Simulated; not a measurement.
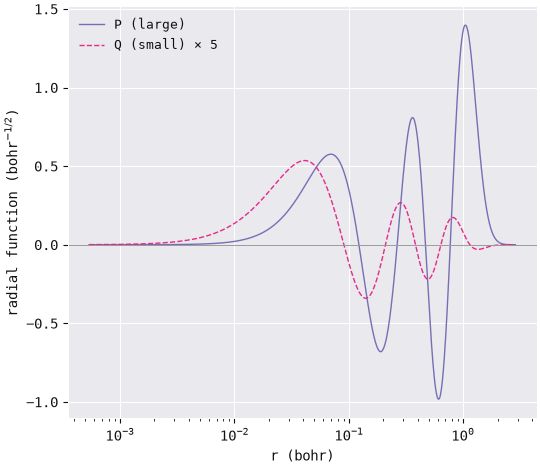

Np⁷⁰⁺ (Z = 93, 23 electrons) in the configuration [Ar] 3d4 7d1 (open shells shared over both j by 2j + 1). Method: Dirac Kohn-Sham, PBE, spin-unpolarised, spherical densities, point nucleus; computed with the in-house radial solver.

The plot shows the large and small radial components of one occupied spinor.

**Which spinor (n, l, j) is it?**

It is 7d3/2. The spinor has κ = 2: the large component has l = 2 and 4 radial nodes (r = 0.123, 0.265, 0.468 and 0.771 bohr), the small one has l = 1. The small component carries 0.15 % of the norm; ⟨r⟩ = 0.936 bohr and the eigenvalue is −1472 eV. The nodes of P give n − l − 1 and its extent picks the shell; Q has as many nodes as P for κ < 0 and one more for κ > 0.

The run behind this took 0.12 s on one thread (processor not recorded).
